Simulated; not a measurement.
# HfZr9Se20: gaps at several levels of theory, part 2 of 3

Aim: the gap, band edges and levels at named points of HfZr9Se20.

DFT PBE+D3(BJ), scalar-relativistic, plane waves, PAW. Earlier steps stand in the parts before.

### 3 The relaxation

input.yaml

```yaml
crystal:
  lattice:
    - [0.0, -6.57832897, 6.192]
    - [0.0, -6.57832897, -6.192]
    - [9.495, -3.28916448, 0.0]
  atoms:
    - { symbol: Hf, position: [0.9, 0.9, 0.4] }
    - { symbol: Zr, position: [0.7, 0.7, 0.2] }
    - { symbol: Zr, position: [0.5, 0.5, 0.0] }
    - { symbol: Zr, position: [0.8, 0.8, 0.8] }
    - { symbol: Zr, position: [0.6, 0.6, 0.6] }
    - { symbol: Zr, position: [0.4, 0.4, 0.4] }
    - { symbol: Zr, position: [0.2, 0.2, 0.2] }
    - { symbol: Zr, position: [0.0, 0.0, 0.0] }
    - { symbol: Zr, position: [0.3, 0.3, 0.8] }
    - { symbol: Zr, position: [0.1, 0.1, 0.6] }
    - { symbol: Se, position: [0.85833333, 0.60833333, 0.4] }
    - { symbol: Se, position: [0.65833333, 0.40833333, 0.2] }
    - { symbol: Se, position: [0.45833333, 0.20833333, 1.0] }
    - { symbol: Se, position: [0.75833333, 0.50833333, 0.8] }
    - { symbol: Se, position: [0.55833333, 0.30833333, 0.6] }
    - { symbol: Se, position: [0.35833333, 0.10833333, 0.4] }
    - { symbol: Se, position: [0.15833333, 0.90833333, 0.2] }
    - { symbol: Se, position: [0.95833333, 0.70833333, 1.0] }
    - { symbol: Se, position: [0.25833333, 0.00833333, 0.8] }
    - { symbol: Se, position: [0.05833333, 0.80833333, 0.6] }
    - { symbol: Se, position: [0.14166667, 0.39166667, 0.6] }
    - { symbol: Se, position: [0.94166667, 0.19166667, 0.4] }
    - { symbol: Se, position: [0.74166667, 0.99166667, 0.2] }
    - { symbol: Se, position: [0.04166667, 0.29166667, 0.0] }
    - { symbol: Se, position: [0.84166667, 0.09166667, 0.8] }
    - { symbol: Se, position: [0.64166667, 0.89166667, 0.6] }
    - { symbol: Se, position: [0.44166667, 0.69166667, 0.4] }
    - { symbol: Se, position: [0.24166667, 0.49166667, 0.2] }
    - { symbol: Se, position: [0.54166667, 0.79166667, 0.0] }
    - { symbol: Se, position: [0.34166667, 0.59166667, 0.8] }
basis:
  ecutwfc: 420
kpoints:
  mp_grid: { grid: [4, 4, 4] }
hamiltonian:
  xc: pbe
  dispersion: d3bj
scf:
  occupations: { method: gaussian, width: 0.02 }
output:
  forces: true
  stress: true
  eigenvalues: true
  write_density: true
  write_potential: true
  elf: true
  volumetric_format: npy
relax:
  adjacent_minimum: "off"
  f_tol: 0.005
  max_steps: 80
  cell: { stress_tol: 0.05 }
```

Run with:

```bash
dft run input.yaml --threads 8 --pin off --max-ram 22528MiB --backend cpu --events-out ev --progress --plain --runs-dir out
```

Output:

```text
Warning: RAYON_NUM_THREADS=8 ignored (pool sized by the plan → 8); use --threads N
Engine: dft, x86_64-unknown-linux-gnu
Pseudopotentials: kind: paw
Pseudopotential: Hf, paw, valence charge 26, recommended cutoff 420 eV (normal), Hf.paw
Pseudopotential: Zr, paw, valence charge 12, recommended cutoff 420 eV (normal), Zr.paw
Pseudopotential: Se, paw, valence charge 16, recommended cutoff 420 eV (normal), Se.paw
Functional definition: PBE
  parameter kappa = 0.804
  parameter beta = 0.06672455060314922
  exchange = pbe_x(kappa = kappa, mu = beta*pi^2/3)
  correlation = pbe_c(beta = beta)
Crystal: 30 atoms, lattice volume = 773.520 Å³
Basis set: ecut = 420 eV, 15125 PW (Γ), exchange–correlation on 128×128×144 points (8 copies of the dense FFT grid, shifted against one another)
Bands: 273, of which v1, the nominal top of the filled ones, is band 227 counted from 1 (226 counted from 0)
Symmetry: 2 space group operations
Space group: P-1 (ITA 2), of the structure as read, at distance tolerance 9.2e-5 Å
k-points: 36 of 64
Non-local potential: Hf, projectors of the file, l = 0: 3, l = 1: 2, l = 2: 2, l = 3: 3
Non-local potential: Zr, projectors of the file, l = 0: 3, l = 1: 2, l = 2: 2, l = 3: 2
Non-local potential: Se, projectors of the file, l = 0: 2, l = 1: 2, l = 2: 3, l = 3: 1
PAW form: soft (Blöchl's): semilocal exchange-correlation on the pseudo side does not see the compensation charge
PAW one-centre angular grid: Hf, 590 points (default); XC on 64 Gauss nodes
PAW one-centre angular grid: Zr, 590 points (default); XC on 64 Gauss nodes
PAW one-centre angular grid: Se, 590 points (default); XC on 64 Gauss nodes
Initial density: superposition of atomic densities (neutral atoms: chi_scale 0, normalization atom), corrected by the library's trained network
Initial wavefunctions: pseudopotential atomic-orbital guess
Functional: x = pbe(κ = 0.804, μ = 0.2195149727645171), c = pbe(β = 0.06672455060314922)
SCF iter   1: F=—  HF=-162809.227993 eV  |F-HF|=—  |Δ(HF+E_count)|=         —  Δρ=1.19e-3  dr2=1.08e-2  ethr=1.77e-3  ⟨swp⟩=5.0  Hψ=29941  notcnv=0  defer=539
preconditioner: auto → Resta (q_TF=auto, 2.496 Å⁻¹)  ε∞=5.4  [insulator: Δε(μ)=0.395 eV  Ē_g=8.364 eV  σ=0.020 eV  W_gap=1.00  n_scr=204 (ndim 8)  ℏωp=17.6 eV  f_vac=0.074  D(μ)=0.00/eV (n_scr^D=0)  ε∞_Penn≈5.4]
SCF iter   2: F=—  HF=-162809.229895 eV  |F-HF|=—  |Δ(HF+E_count)|=   1.90e-3  Δρ=6.72e-4  dr2=2.36e-3  ethr=2.38e-6  ⟨swp⟩=2.1  Hψ=18289  notcnv=0  defer=1418
SCF iter   3: F=—  HF=-162809.231806 eV  |F-HF|=—  |Δ(HF+E_count)|=   1.91e-3  Δρ=1.73e-4  dr2=3.70e-4  ethr=5.19e-7  ⟨swp⟩=2.0  Hψ=11541  notcnv=0  defer=1418
SCF iter   4: F=—  HF=-162809.231975 eV  |F-HF|=—  |Δ(HF+E_count)|=   1.69e-4  Δρ=6.63e-5  dr2=3.94e-5  ethr=8.16e-8  ⟨swp⟩=2.0  Hψ=16581  notcnv=0  defer=1418
SCF iter   5: F=—  HF=-162809.231995 eV  |F-HF|=—  |Δ(HF+E_count)|=   1.92e-5  Δρ=2.61e-5  dr2=9.45e-6  ethr=8.68e-9  ⟨swp⟩=2.0  Hψ=16581  notcnv=0  defer=1418
SCF iter   6: F=—  HF=-162809.231995 eV  |F-HF|=—  |Δ(HF+E_count)|=   3.01e-7  Δρ=1.11e-5  dr2=1.53e-6  ethr=2.08e-9  ⟨swp⟩=3.0  Hψ=16834  notcnv=0  defer=1418
SCF iter   7: F=—  HF=-162809.231995 eV  |F-HF|=—  |Δ(HF+E_count)|=   7.75e-8  Δρ=5.09e-6  dr2=2.53e-7  ethr=3.37e-10  ⟨swp⟩=3.0  Hψ=16825  notcnv=0  defer=1418
SCF iter   8: F=-162809.231995 eV  HF=-162809.231995 eV  |F-HF|=1.02e-9  |Δ(HF+E_count)|=   2.37e-7  Δρ=2.09e-6  dr2=5.23e-8  ethr=2.20e-11  ⟨swp⟩=13.6  Hψ=71380  notcnv=0
SCF 1 converged in 8 iterations: F = -162809.231995 eV  dr2 = 5.23e-8
relax step   1: F+E_penalty+E_count = -162809.23199515 eV  Δ(F+E_penalty+E_count) = +0.000e0 eV  max|allowed force component| = 3.019e-1 eV/Å  Δτ_max = 0.0000 Å  P = -0.688 GPa  Ω = 773.520 Å³  (8 SCF iters, dr2 threshold 1.00e-7 eV, accepted)
[... 17 lines left out ...]
relax step   2: F+E_penalty+E_count = -162808.63717284 eV  Δ(F+E_penalty+E_count) = +5.948e-1 eV  max|allowed force component| = 7.162e-1 eV/Å  Δτ_max = 0.1949 Å  P = -0.228 GPa  Ω = 691.942 Å³  energy of the carried Pulay correction = +8.980e-3 eV  (10 SCF iters, dr2 threshold 3.00e-6 eV, rejected (line search))
[... 20 lines left out ...]
relax step   3: F+E_penalty+E_count = -162809.57866171 eV  Δ(F+E_penalty+E_count) = -3.467e-1 eV  max|allowed force component| = 4.035e-2 eV/Å  Δτ_max = 0.0836 Å  P = -0.032 GPa  Ω = 732.710 Å³  energy of the carried Pulay correction = +4.370e-3 eV  (15 SCF iters, accepted)
[... 14 lines left out ...]
relax step   4: F+E_penalty+E_count = -162809.58244583 eV  Δ(F+E_penalty+E_count) = -3.784e-3 eV  max|allowed force component| = 4.821e-3 eV/Å  Δτ_max = 0.0079 Å  P = +0.026 GPa  Ω = 729.200 Å³  energy of the carried Pulay correction = +4.757e-3 eV  (8 SCF iters, dr2 threshold 1.02e-7 eV, accepted)
[... 12 lines left out ...]
relax step   5: F+E_penalty+E_count = -162809.57812099 eV  Δ(F+E_penalty+E_count) = +4.325e-3 eV  max|allowed force component| = 4.808e-3 eV/Å  Δτ_max = 0.0000 Å  P = +0.024 GPa  Ω = 729.200 Å³  stress off target by 3.05e-2 GPa  SCF on the basis re-selected at this cell (its energy is not comparable with the rows above)  (7 SCF iters)
basis re-selected at this cell: Δ(F+E_penalty+E_count) = +4.325e-3 eV, ΔP = -0.002 GPa vs the last step (what re-selecting the basis moved, of the pressure what is left beyond the Pulay correction that the steps carried, after the strain that the cell walked since its last selection, with what the two solves' SCF thresholds leave and, on support functions, any second-order correction that the steps lacked; it is no measure of the basis error at this ecutwfc). The dense FFT grid was sized anew with the basis: this SCF ran on 60×60×72 points, the steps before it on 64×64×72, so part of this shift can come from that change (see relax.cell in the input reference). This SCF's stress stands 3.05e-2 GPa from its target on what of the cell is left free (relax.cell.stress_tol is 5.00e-2 GPa) and its largest allowed force component is 4.81e-3 eV/Å (relax.f_tol is 5.00e-3 eV/Å): within both
SCF converged after 7 iterations
Free energy (F): -162809.578121 eV
Harris-Foulkes:  -162809.578121 eV  (|F-HF|=2.91e-11)
Internal energy: -162809.577922 eV  (E = F + TS)
E sigma→0 (E₀):  -162809.578021 eV
Entropy (-TS):   -0.000199 eV (-0.007 meV/atom)
Fermi energy:    9.929000 eV
--- Per-component energies (eV) ---
  E_band       = -8625.010069
  E_kinetic    = 5800.815218
  E_local      = -62836.399535  (includes V_loc(G=0)·N_el)
  E_nonlocal   = -12461.867211
  E_hartree    = 29869.201151
  E_xc         = -3853.976880
  E_vxc        = -3967.146799  (∫ρ·V_xc dr)
  E_paw        = -71726.379028  (= ΣΔE_a)
  E_vpaw       = 5101.198103  (= ΣTr[D̂ρ^β])
  E_aug_tail   = -0.011637  (compensation charges beyond the density's cutoff)
  E_ewald      = -47588.859502
  E_disp       = -12.100499  (pairwise vdW)
  E_smearing   = -0.000199  (= −TS)
  E_closure    = 0.000000  (closes the sum)
  Σ components = -162809.578121   (vs F -162809.578121, Δ=0.00e0)
--- Forces (eV/Å), atoms counted from 1 ---
  atom   1  Hf     0.00000000     0.00000000     0.00000000
  atom   2  Zr     0.00480792    -0.00051294    -0.00020192
  atom   3  Zr    -0.00208229    -0.00098007    -0.00089233
  atom   4  Zr    -0.00135986    -0.00101358    -0.00090587
  atom   5  Zr    -0.00029773    -0.00049705    -0.00013357
  atom   6  Zr     0.00000000     0.00000000     0.00000000
  atom   7  Zr     0.00029773     0.00049705     0.00013357
  atom   8  Zr     0.00135986     0.00101358     0.00090587
  atom   9  Zr     0.00208229     0.00098007     0.00089233
  atom  10  Zr    -0.00480792     0.00051294     0.00020192
  atom  11  Se    -0.00095004     0.00331872     0.00258428
  atom  12  Se    -0.00021937    -0.00073217     0.00039722
  atom  13  Se     0.00015648     0.00115104     0.00053063
  atom  14  Se    -0.00004263     0.00072589     0.00073503
  atom  15  Se    -0.00071252    -0.00111281    -0.00008846
  atom  16  Se     0.00088989     0.00122240     0.00033148
  atom  17  Se    -0.00258033    -0.00152709     0.00224961
  atom  18  Se    -0.00121061    -0.00031424     0.00067583
  atom  19  Se     0.00068371     0.00018510     0.00044963
  atom  20  Se     0.00308697    -0.00119208     0.00284999
  atom  21  Se     0.00021937     0.00073217    -0.00039722
  atom  22  Se     0.00095004    -0.00331872    -0.00258428
  atom  23  Se    -0.00308697     0.00119208    -0.00284999
  atom  24  Se     0.00004263    -0.00072589    -0.00073503
  atom  25  Se     0.00121061     0.00031424    -0.00067583
  atom  26  Se     0.00258033     0.00152709    -0.00224961
  atom  27  Se    -0.00088989    -0.00122240    -0.00033148
  atom  28  Se     0.00071252     0.00111281     0.00008846
  atom  29  Se    -0.00068371    -0.00018510    -0.00044963
  atom  30  Se    -0.00015648    -0.00115104    -0.00053063
  max |Σ_I F_I| component: 5.15e-19 eV/Å
--- Stress (GPa, compression-positive) ---
        0.030135      -0.001174       0.000068
       -0.001174       0.026697       0.002216
        0.000068       0.002216       0.015896
  P = ⅓ Tr σ = 0.0242 GPa (0.242 kbar)
--- Band table (eV; the first three rows and the last of 36) ---
  k-point 0: bands = ["-52.7003", "-39.6474", "-39.6425", "-39.6406", "-39.6395", "-39.6383", "-39.6380", "-39.6363", "-39.6350", "-39.6324", "-37.2189", "-37.2186", "-37.2185", "-37.2185", "-37.2184", "-37.2183", "-37.2180", "-37.2179", "-37.2177", "-37.2176", "-37.2175", "-37.2175", "-37.2175", "-37.2173", "-37.2171", "-37.2171", "-37.2171", "-37.2170", "-37.2167", "-37.2166", "-37.2163", "-37.2160", "-37.2157", "-37.2155", "-37.2152", "-37.2151", "-37.2150", "-37.2148", "-37.2148", "-37.2148", "-37.2144", "-37.2144", "-37.2139", "-37.2139", "-37.2138", "-37.2138", "-37.2131", "-37.2131", "-37.2128", "-37.2128", "-37.2124", "-37.2124", "-37.2079", "-37.2078", "-37.2077", "-37.2077", "-37.2072", "-37.2072", "-37.2070", "-37.2069", "-37.2069", "-37.2068", "-37.2068", "-37.2068", "-37.2067", "-37.2067", "-37.2065", "-37.2064", "-37.2062", "-37.2061", "-37.2060", "-37.2060", "-37.2060", "-37.2059", "-37.2058", "-37.2058", "-37.2056", "-37.2056", "-37.2055", "-37.2053", "-37.2053", "-37.2051", "-37.2050", "-37.2050", "-37.2043", "-37.2043", "-37.2035", "-37.2034", "-37.2026", "-37.2026", "-37.2017", "-37.2017", "-37.2010", "-37.2009", "-37.2002", "-37.2002", "-37.1991", "-37.1991", "-37.1950", "-37.1950", "-37.1945", "-37.1945", "-37.1942", "-37.1941", "-37.1937", "-37.1937", "-37.1933", "-37.1932", "-37.1929", "-37.1929", "-21.3620", "-21.3619", "-21.3444", "-17.7902", "-17.7732", "-17.7559", "-17.7551", "-17.7379", "-17.7361", "-17.7085", "-17.7028", "-17.7004", "-17.6804", "-17.6793", "-17.6784", "-17.6738", "-17.6674", "-17.6642", "-17.6631", "-17.6572", "-17.6522", "-17.6509", "-17.6506", "-17.6429", "-17.6352", "-17.6337", "-17.6276", "-17.6172", "-17.5935", "-17.5917", "-3.6713", "-2.8273", "-2.8035", "-2.7931", "-2.7739", "-2.7401", "-2.6770", "-2.6761", "-2.6673", "-2.6640", "-2.6602", "-2.6591", "-2.6501", "-2.6498", "-2.6479", "-2.6143", "-2.5678", "-2.3985", "-2.3871", "-2.3697", "-2.3334", "-2.3111", "-2.2997", "-2.2988", "-2.2739", "-2.2340", "-2.0988", "4.7125", "4.8766", "5.2795", "5.3704", "5.4432", "5.4680", "5.7583", "5.7669", "5.8025", "5.8141", "5.8709", "6.0934", "6.1109", "6.1501", "6.1995", "6.2103", "6.2558", "6.2617", "6.2670", "6.4500", "6.4675", "6.8711", "6.8939", "7.0631", "7.0947", "7.1664", "7.1690", "7.1718", "7.1765", "7.1798", "7.2013", "7.2464", "7.2506", "7.2580", "7.2676", "7.2698", "7.3106", "7.5048", "7.5194", "7.5314", "7.5437", "7.6649", "7.6722", "7.9230", "7.9660", "8.2451", "8.2469", "8.3012", "8.3056", "8.5099", "8.5289", "8.6059", "8.6281", "8.6310", "8.6336", "8.8421", "8.8562", "9.8176", "9.8182", "9.9122", "9.9539", "10.5797", "10.6251", "10.8758", "10.8903", "10.9007", "10.9536", "11.0668", "11.1162", "11.1760", "11.3148", "11.3949", "11.6666", "11.7248", "11.9302", "12.0043", "12.0117", "12.0915", "12.4088", "12.4554", "12.5117", "12.5343", "12.5753", "12.6446", "12.6767", "12.6817", "12.7464", "12.8239", "12.8536", "12.9595", "13.3819", "13.4401", "13.5818", "13.6525", "13.7961", "13.8251", "13.8545", "13.8617", "13.8818", "13.8981", "13.9590", "14.0814", "14.1412", "14.3104", "14.3827", "14.4364"]
[... 3 lines left out ...]
--- Relaxed structure (4 steps of the walk, 3 accepted, 1 SCFs on fresh bases) ---
  F+E_penalty+E_count = -162809.57812099 eV   max|allowed force component| = 4.808e-3 eV/Å   (the final SCF, on the basis selected at the relaxed cell)
  cell:  # Å, volume = 729.1999 Å³
    - [-0.00027976100660481636, -6.466846013545945, 6.0413315445275835]
    - [-0.00019561352072949178, -6.4662963713935735, -6.0407476093056705]
    - [9.333087443716579, -3.232942519305819, 8.146665583880615e-5]
  atoms:
    - { symbol: Hf, position: [0.8999999999999999, 0.8999999999999998, 0.4] }
    - { symbol: Zr, position: [0.7000496899320339, 0.7000666523018662, 0.20004605522419766] }
    - { symbol: Zr, position: [0.5000176773735386, 0.5000302888440835, -2.9311093872434024e-5] }
    - { symbol: Zr, position: [0.8000275469053956, 0.800041083838724, 0.7999297108357767] }
    - { symbol: Zr, position: [0.6000804971848535, 0.6000975726098751, 0.5999275017040498] }
    - { symbol: Zr, position: [0.3999999999999999, 0.3999999999999999, 0.39999999999999997] }
    - { symbol: Zr, position: [0.1999195028151464, 0.1999024273901247, 0.20007249829595006] }
    - { symbol: Zr, position: [-2.754690539590081e-5, -4.108383872436585e-5, 7.028916422337431e-5] }
    - { symbol: Zr, position: [0.29998232262646135, 0.2999697111559165, 0.8000293110938724] }
    - { symbol: Zr, position: [0.09995031006796602, 0.09993334769813374, 0.5999539447758022] }
    - { symbol: Se, position: [0.8664240639614603, 0.6026646325343763, 0.39995742709008647] }
    - { symbol: Se, position: [0.6657748141199783, 0.40118275460435515, 0.19999573276151938] }
    - { symbol: Se, position: [0.4655544994927294, 0.20084068236632005, 1.0001382003094719] }
    - { symbol: Se, position: [0.7656615791365806, 0.5009329231099271, 0.8000475724060113] }
    - { symbol: Se, position: [0.5657700947684903, 0.30116475404188364, 0.6000160436726417] }
    - { symbol: Se, position: [0.3656235284666565, 0.10098650594191153, 0.4000606108146296] }
    - { symbol: Se, position: [0.1642460264734935, 0.9004691180936052, 0.20142240221000457] }
    - { symbol: Se, position: [0.9657049802015498, 0.700972990437656, 0.9997887400988668] }
    - { symbol: Se, position: [0.2655512369763914, 0.0008332482862239421, 0.8000674878477242] }
    - { symbol: Se, position: [0.06494551533520004, 0.8011847404159681, 0.5986080565409547] }
    - { symbol: Se, position: [0.13422518588002172, 0.3988172453956447, 0.6000042672384805] }
    - { symbol: Se, position: [0.9335759360385396, 0.19733536746562352, 0.4000425729099136] }
    - { symbol: Se, position: [0.7350544846648, 0.9988152595840318, 0.2013919434590453] }
    - { symbol: Se, position: [0.034338420863419206, 0.2990670768900727, -4.7572406011304646e-5] }
    - { symbol: Se, position: [0.8342950197984502, 0.09902700956234367, 0.8002112599011333] }
    - { symbol: Se, position: [0.6357539735265062, 0.8995308819063945, 0.5985775977899953] }
    - { symbol: Se, position: [0.43437647153334324, 0.6990134940580883, 0.3999393891853704] }
    - { symbol: Se, position: [0.23422990523150963, 0.49883524595811635, 0.19998395632735816] }
    - { symbol: Se, position: [0.5344487630236086, 0.7991667517137759, -6.74878477241377e-5] }
    - { symbol: Se, position: [0.3344455005072704, 0.5991593176336798, 0.7998617996905283] }
```

It took 7.6 min on 8 threads of Intel Xeon Platinum 8488C (Sapphire Rapids), shared host; peak memory 10 GiB.

Step by step:

| step | E - E(step 1) (eV/cell) | largest force component (eV/Å) | pressure (GPa) | volume (Å³) |
| --- | --- | --- | --- | --- |
| 1 | 0.0000 | 0.3019 | -0.69 | 773.52 |
| 2 | 0.5948 | 0.7162 | -0.23 | 691.94 |
| 3 | -0.3467 | 0.0404 | -0.03 | 732.71 |
| 4 | -0.3505 | 0.0048 | 0.03 | 729.20 |
| 5 | -0.3461 | 0.0048 | 0.02 | 729.20 |

Step 1 is the start. Step 5 repeats the geometry before it on a plane-wave basis chosen anew for that cell, so its energy need not be comparable with the rows above. Step 2 was tried and not accepted.

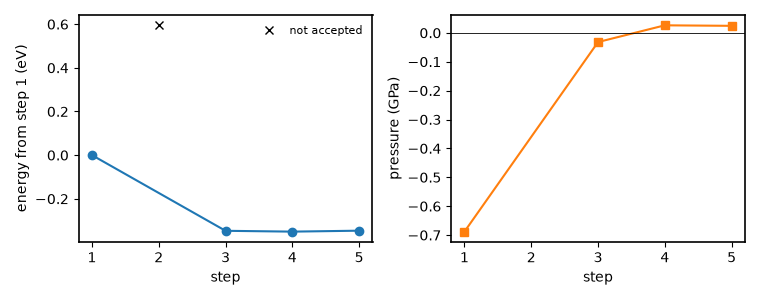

Energy and pressure along the relaxation.

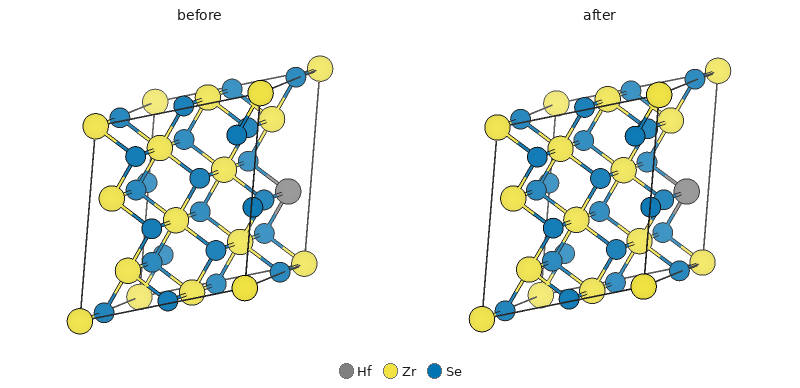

The structure before (left) and after (right) the relaxation, drawn at the same scale.

|  | before | after | change |
| --- | --- | --- | --- |
| a (Å) | 9.034 | 8.850 | -2.0 % |
| b (Å) | 9.034 | 8.849 | -2.0 % |
| c (Å) | 10.049 | 9.877 | -1.7 % |
| α (°) | 76.21 | 76.16 | -0.1 % |
| β (°) | 76.21 | 76.16 | -0.1 % |
| γ (°) | 86.53 | 86.10 | -0.5 % |
| volume (Å³/atom) | 25.78 | 24.31 | -5.7 % |
| shortest distance (Å) | 2.684 | 2.668 | -0.6 % |
| space group (0.01 Å) | P-1 | P-1 | same |

Forces and stress were held to the start's 2 operations: a distortion of lower symmetry was not tested.

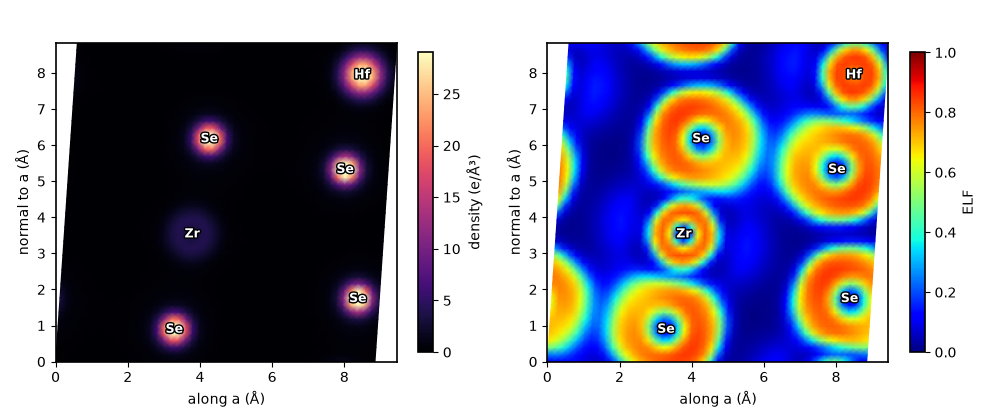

Density (left) and ELF (right) in a lattice plane of the grid's cell (edges 8.85 and 8.85 Å, at 0.400 of the third edge), which holds Hf and Zr and Se. Only atoms in the plane are labelled; the density scale stops at 29.02 e/Å³. Both are smooth fields of the valence electrons: close to the nuclei they are not physical.

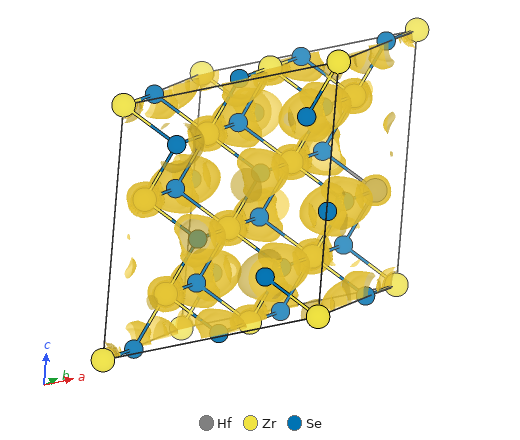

Surface of ELF = 0.79, drawn in one cell.

The highest ELF values outside the cores: 0.85 beside Se, off the lines to its neighbours, 0.8 Å from Se.

(Part 2 of 3 ends here.)
